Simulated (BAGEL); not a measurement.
**AlSiH5O2 (SMILES O[SiH2][O][AlH2]) at HF/3-21G (density fitting with qzvpp-jkfit)**

What is the energy change on altering one bond length of AlSiH5O2 at HF/3-21G (density fitting with qzvpp-jkfit)? 

The calculation is run with BAGEL 1.2.2.

2 further runs of the same task are left out: 1 that didn't finish, 1 set aside as unsound or not needed.

## Step 1: The molecule

AlSiH5O2 has 9 atoms, charge 0, and is taken as a singlet. As SMILES, `O[SiH2][O][AlH2]`. Geometry: relaxed at PBE0-D4/def2-TZVP. This is one conformer, not always the lowest.

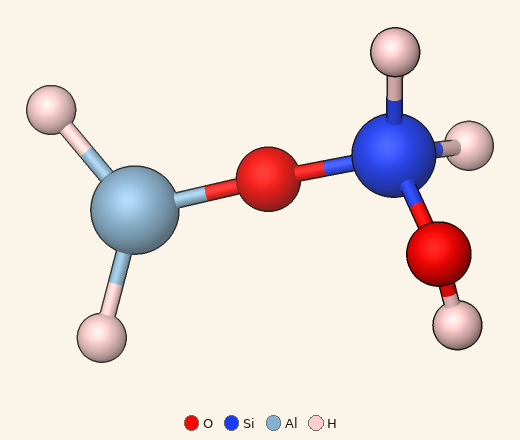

Viewed from a chosen angle; oxygen red, silicon blue, aluminium light blue, hydrogen pink.

## Step 2: A single-point energy at HF/3-21G (density fitting with qzvpp-jkfit)

Contents of input.json:

```json
{ "bagel" : [

{
  "title" : "molecule",
  "basis" : "3-21g",
  "df_basis" : "qzvpp-jkfit",
  "angstrom" : true,
  "geometry" : [
    { "atom" : "O", "xyz" : [   -0.795100,    1.829400,   -0.898200 ] },
    { "atom" : "Si", "xyz" : [    0.173000,    1.196700,    0.266900 ] },
    { "atom" : "O", "xyz" : [    0.250800,   -0.418900,    0.197700 ] },
    { "atom" : "Al", "xyz" : [    0.325700,   -2.080500,   -0.060600 ] },
    { "atom" : "H", "xyz" : [   -1.740800,    1.705800,   -0.810900 ] },
    { "atom" : "H", "xyz" : [    1.506100,    1.782800,    0.005000 ] },
    { "atom" : "H", "xyz" : [   -0.337300,    1.564900,    1.614200 ] },
    { "atom" : "H", "xyz" : [   -0.959500,   -2.795700,   -0.636800 ] },
    { "atom" : "H", "xyz" : [    1.665600,   -2.830600,    0.305400 ] }
  ]
},
{
  "title" : "hf"
},
{
  "title" : "print",
  "file" : "orbitals.molden",
  "orbitals" : true
}

]}
```

Started as:

```console
$ BAGEL_NUM_THREADS=1 BAGEL input.json > input.out
```

Log:

```text
* using 1 threads per process

  ===============================================================
  ===============================================================

  *** Geometry ***

  { "atom" : "O", "xyz" : [     -1.502521,      3.457065,     -1.697352 ] },
  { "atom" : "Si", "xyz" : [      0.326923,      2.261435,      0.504368 ] },
  { "atom" : "O", "xyz" : [      0.473943,     -0.791606,      0.373599 ] },
  { "atom" : "Al", "xyz" : [      0.615484,     -3.931575,     -0.114517 ] },
  { "atom" : "H", "xyz" : [     -3.289635,      3.223495,     -1.532379 ] },
  { "atom" : "H", "xyz" : [      2.846117,      3.369004,      0.009449 ] },
  { "atom" : "H", "xyz" : [     -0.637405,      2.957232,      3.050396 ] },
  { "atom" : "H", "xyz" : [     -1.813192,     -5.283107,     -1.203378 ] },
  { "atom" : "H", "xyz" : [      3.147528,     -5.349059,      0.577122 ] },

  Number of auxiliary basis functions:      500

  Since a DF basis is specified, we compute 2- and 3-index integrals:
    o Being stored without compression. Storage requirement is 0.012 GB

  Number of basis functions:       54
  Number of electrons      :       48

    * METHOD: MOLECULE                             0.19

  *** RHF ***

  === Nuclear Repulsion ===
   209.4063869906

      * DIIS with orbital gradients will be used.

  === RHF iteration (3-21g) ===
      0       -679.71334168          0.03109574           0.04
      1       -679.84782216          0.02022067           0.04
      2       -679.92414697          0.00151683           0.04
      3       -679.92494654          0.00075106           0.04
      4       -679.92506938          0.00008180           0.04
      5       -679.92507319          0.00001613           0.04
      6       -679.92507336          0.00000348           0.04
      7       -679.92507337          0.00000063           0.04
      8       -679.92507337          0.00000017           0.04
      9       -679.92507337          0.00000007           0.04
     10       -679.92507337          0.00000002           0.04
     11       -679.92507337          0.00000001           0.04
    * SCF iteration converged.

    * Permanent dipole moment:
           (    0.497895,     0.433428,    -0.337461) a.u.

    * METHOD: HF                                   0.60

    * METHOD: PRINT                                0.01

  ===============================================================
```

Wall time 0.93 s (1 thread of Arm Neoverse V1, shared host); peak memory 0.089 GiB.

## Step 3: The distorted shape

Contents of job.json:

```json
{ "bagel" : [

{
  "title" : "molecule",
  "basis" : "3-21g",
  "df_basis" : "qzvpp-jkfit",
  "angstrom" : true,
  "geometry" : [
    { "atom" : "O", "xyz" : [   -0.718541,    1.774160,   -1.100331 ] },
    { "atom" : "Si", "xyz" : [    0.249559,    1.141460,    0.064769 ] },
    { "atom" : "O", "xyz" : [    0.327359,   -0.474140,   -0.004431 ] },
    { "atom" : "Al", "xyz" : [    0.402259,   -2.135740,   -0.262731 ] },
    { "atom" : "H", "xyz" : [   -1.664241,    1.650560,   -1.013031 ] },
    { "atom" : "H", "xyz" : [    1.582659,    1.727560,   -0.197131 ] },
    { "atom" : "H", "xyz" : [   -0.337300,    1.564900,    1.614200 ] },
    { "atom" : "H", "xyz" : [   -0.882941,   -2.850940,   -0.838931 ] },
    { "atom" : "H", "xyz" : [    1.742159,   -2.885840,    0.103269 ] }
  ]
},
{ "title" : "hf" },
{ "title" : "print", "file" : "orbitals.molden", "orbitals" : true }

]}
```

Started as:

```console
$ BAGEL_NUM_THREADS=1 BAGEL job.json > job.out
```

Log:

```text
* using 1 threads per process

  ===============================================================
  ===============================================================

  *** Geometry ***

  { "atom" : "O", "xyz" : [     -1.357846,      3.352677,     -2.079324 ] },
  { "atom" : "Si", "xyz" : [      0.471598,      2.157047,      0.122396 ] },
  { "atom" : "O", "xyz" : [      0.618619,     -0.895995,     -0.008373 ] },
  { "atom" : "Al", "xyz" : [      0.760159,     -4.035964,     -0.496490 ] },
  { "atom" : "H", "xyz" : [     -3.144960,      3.119106,     -1.914351 ] },
  { "atom" : "H", "xyz" : [      2.990792,      3.264615,     -0.372524 ] },
  { "atom" : "H", "xyz" : [     -0.637405,      2.957232,      3.050396 ] },
  { "atom" : "H", "xyz" : [     -1.668517,     -5.387496,     -1.585350 ] },
  { "atom" : "H", "xyz" : [      3.292203,     -5.453447,      0.195150 ] },

  Number of auxiliary basis functions:      500

  Since a DF basis is specified, we compute 2- and 3-index integrals:
    o Being stored without compression. Storage requirement is 0.012 GB

  Number of basis functions:       54
  Number of electrons      :       48

    * METHOD: MOLECULE                             0.19

  *** RHF ***

  === Nuclear Repulsion ===
   208.4452621200

      * DIIS with orbital gradients will be used.

  === RHF iteration (3-21g) ===
      0       -679.70257021          0.03098096           0.04
      1       -679.83494091          0.02024397           0.04
      2       -679.91142642          0.00150043           0.04
      3       -679.91222978          0.00073959           0.04
      4       -679.91234995          0.00008256           0.04
      5       -679.91235383          0.00001691           0.04
      6       -679.91235401          0.00000378           0.04
      7       -679.91235402          0.00000069           0.04
      8       -679.91235403          0.00000017           0.04
      9       -679.91235403          0.00000006           0.04
     10       -679.91235403          0.00000003           0.04
     11       -679.91235403          0.00000001           0.04
    * SCF iteration converged.

    * Permanent dipole moment:
           (    0.431531,     0.499716,    -0.153164) a.u.

    * METHOD: HF                                   0.60

    * METHOD: PRINT                                0.01

  ===============================================================
```

It took 0.93 s on 1 thread of Arm Neoverse V1, shared host; peak memory 0.089 GiB.

## Step 4: Summary of results

At HF/3-21G (density fitting with qzvpp-jkfit):

```
                                                          quantity          value
                                         first shape: total energy  -679.92507 Eh
                                        first shape: dipole moment         1.88 D
                                          first shape: HOMO energy      -11.30 eV
                                          first shape: LUMO energy        1.62 eV
                                        first shape: HOMO–LUMO gap       12.92 eV
                                     distorted shape: total energy  -679.91235 Eh
                                    distorted shape: dipole moment         1.72 D
                                      distorted shape: HOMO energy      -11.28 eV
                                      distorted shape: LUMO energy        1.57 eV
                                    distorted shape: HOMO–LUMO gap       12.85 eV
energy change with the Si2–H7 bond stretched from 1.487 to 1.710 Å       0.346 eV
```

**Reading.** With the Si2–H7 bond stretched from 1.487 to 1.710 Å the energy rises by 0.35 eV (8.0 kcal/mol). The first shape isn't relaxed at this level, so the change isn't measured from a minimum.
